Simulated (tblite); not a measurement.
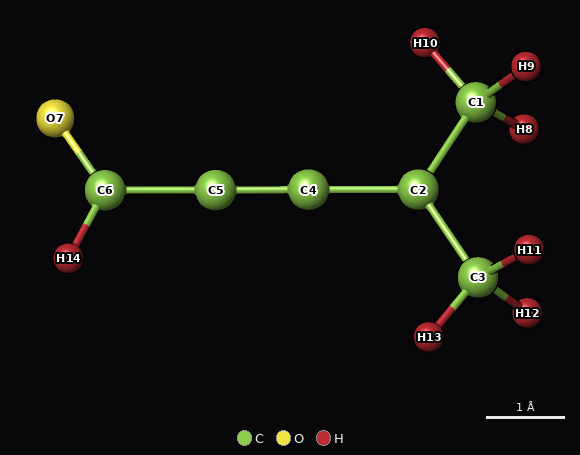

This is the input geometry for a relaxation of C₆H₇O (multiplicity 2). A ball-and-stick model, seen from a free direction.

Theory: GFN2-xTB geometry optimisation, gas phase in tblite.

```xyz
14

C    -1.5854    1.0963    0.2581
C    -0.6932   -0.0037   -0.1853
C    -1.2760   -1.1209   -0.9769
C     0.6920    0.0033    0.1577
C     1.8566    0.0024    0.4649
C     3.2503    0.0088    0.8014
O     3.7396    0.9222    1.4589
H    -2.3967    0.7114    0.8875
H    -2.0305    1.5906   -0.6108
H    -1.0611    1.8548    0.8444
H    -1.7151   -0.7284   -1.9110
H    -2.0833   -1.6169   -0.4125
H    -0.5426   -1.8707   -1.2344
H     3.8447   -0.8496    0.4360
```

Predict the outcome.

The energy falls by 4.37 kcal/mol in 22 geometry steps. H14 moves most after the best rigid fit: 0.084 Å. Largest moves by element: H 0.084 Å, C 0.063 Å, O 0.017 Å. Some distances before and after: C2–C4 1.427 → 1.351 Å, C5–C6 1.434 → 1.402 Å, C4–C5 1.204 → 1.230 Å, C6–O7 1.227 → 1.217 Å. Bond angles that change, for instance: C5–C6–O7 121.1° → 125.7°, C5–C6–H14 116.2° → 113.1°, H8–C1–H10 106.9° → 109.0°. Cost: 0.09 s on 1 thread of Arm Neoverse V2, with other jobs on the host.

History of the run:

| step | E − E(0), kcal/mol |
| --- | --- |
| 0 | 0.00 |
| 1 | 2.23 |
| 2 | -3.39 |
| 3 | -3.68 |
| 4 | -4.00 |
| 5 | -4.13 |
| 6 | -4.20 |
| 7 | -4.26 |
| 8 | -4.30 |
| 9 | -4.33 |
| 10 | -4.34 |
| 11 | -4.34 |
| 12 | -4.34 |
| 13 | -4.35 |
| 14 | -4.35 |
| 15 | -4.35 |
| 16 | -4.35 |
| 17 | -4.36 |
| 18 | -4.36 |
| 19 | -4.36 |
| 20 | -4.37 |
| 21 | -4.37 |
| 22 | -4.37 |

The structure at the end:

```xyz
14

C    -1.5634    1.0966    0.2651
C    -0.6700   -0.0107   -0.1714
C    -1.2577   -1.1196   -0.9719
C     0.6414   -0.0003    0.1539
C     1.8360    0.0016    0.4479
C     3.1927    0.0343    0.8005
O     3.7366    0.9074    1.4509
H    -2.3794    0.7056    0.8759
H    -2.0159    1.5802   -0.6027
H    -1.0157    1.8390    0.8390
H    -1.6966   -0.7279   -1.8915
H    -2.0624   -1.6022   -0.4139
H    -0.5082   -1.8640   -1.2268
H     3.7621   -0.8405    0.4228
```

The end point in the same view:

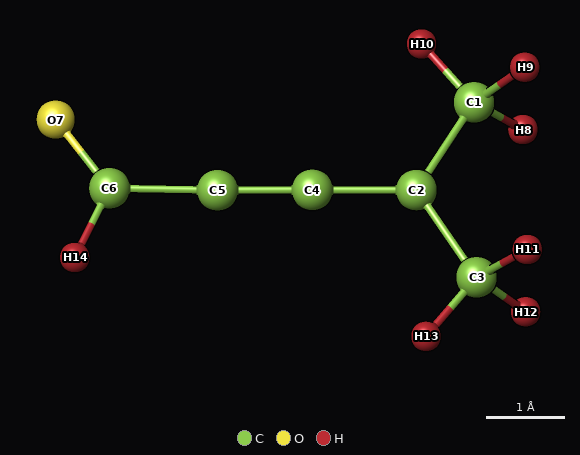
